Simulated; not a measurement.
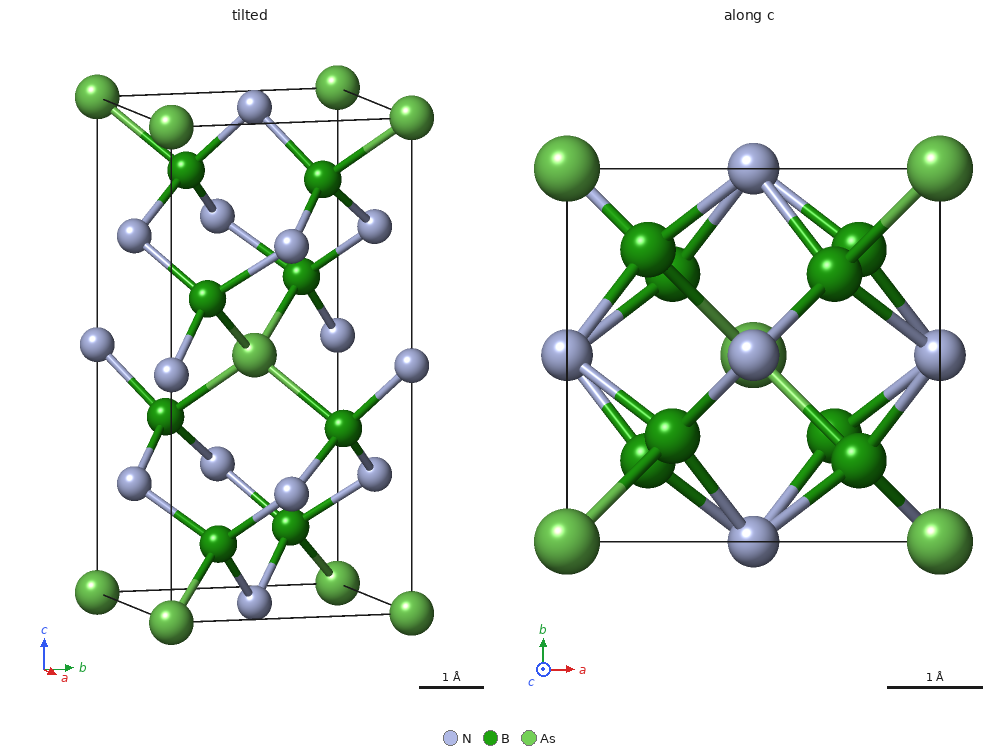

View slightly off an axis and along the c axis, drawn as a ball-and-stick model. The conventional unit cell is drawn as a box.

B$_{4}$AsN$_{3}$, space group I-42m (No. 121), a = 3.950 Å, b = 3.950 Å, c = 7.843 Å, α = 90.00°, β = 90.00°, γ = 90.00°. The structure was taken from a structure type filled with these elements by a generator (whether the compound takes this form wasn't checked). Earlier steps of the study, as a rule a relaxation of our own, may have changed the cell and positions, so they can lie some per cent off the listed ones. It went into a calculation with the program.

This one geometry was computed with an electronic-structure code (DFT, plane waves, PAW) at five levels of theory: HSE06, PBE with spin-orbit coupling, PBE0, r2SCAN and PBE. It was relaxed beforehand with r2SCAN.

Which level gives the highest pressure at this volume, and what does that say about its equilibrium volume?

Highest: PBE with spin-orbit coupling (3.1 GPa) and PBE (3.1 GPa), which points to the largest equilibrium volume. Lowest, with the smallest volume: HSE06 (-3.5 GPa) and PBE0 (-3.5 GPa). Levels within 0.5 GPa of each other can't be told apart.

How does the band gap change with the level of theory?

PBE with spin-orbit coupling: a gap of 1.85 eV, direct; PBE: a gap of 1.89 eV, direct; r2SCAN: a gap of 2.25 eV, direct; HSE06: a gap of 2.93 eV, direct; PBE0: a gap of 3.66 eV, direct.

Collect the results in a table.

| level | cutoff (eV) | k-mesh of the run's cell | gap (eV) | pressure (GPa) |
| --- | --- | --- | --- | --- |
| HSE06 | 420 | 6×6×6 | 2.93 | -3.5 |
| PBE with spin-orbit coupling | 420 | 10×10×10 | 1.85 | 3.1 |
| PBE0 | 420 | 6×6×6 | 3.66 | -3.5 |
| r2SCAN | 500 | 10×10×10 | 2.25 | 0.0 |
| PBE | 420 | 10×10×10 | 1.89 | 3.1 |

Gaps are taken on the k-mesh, the band path or extra points of each run.

Run times: 5 timed runs behind this (inputs of 8 atoms) took 6.7 s to 1.7 min of wall time each (median 30 s), on 4 threads of Arm Neoverse V2. Among them: PBE band structure, 6.7 s; r2SCAN single point, 12 s; HSE06 single point, 96 s; PBE0 single point, 1.7 min. Launch command: `dft run input.yaml --threads 4 --pin off --max-ram 6451MiB --backend cpu --events-out ev --progress --plain --runs-dir out`. This isn't a like-for-like benchmark. The hosts were shared with other jobs. The program was a development build.
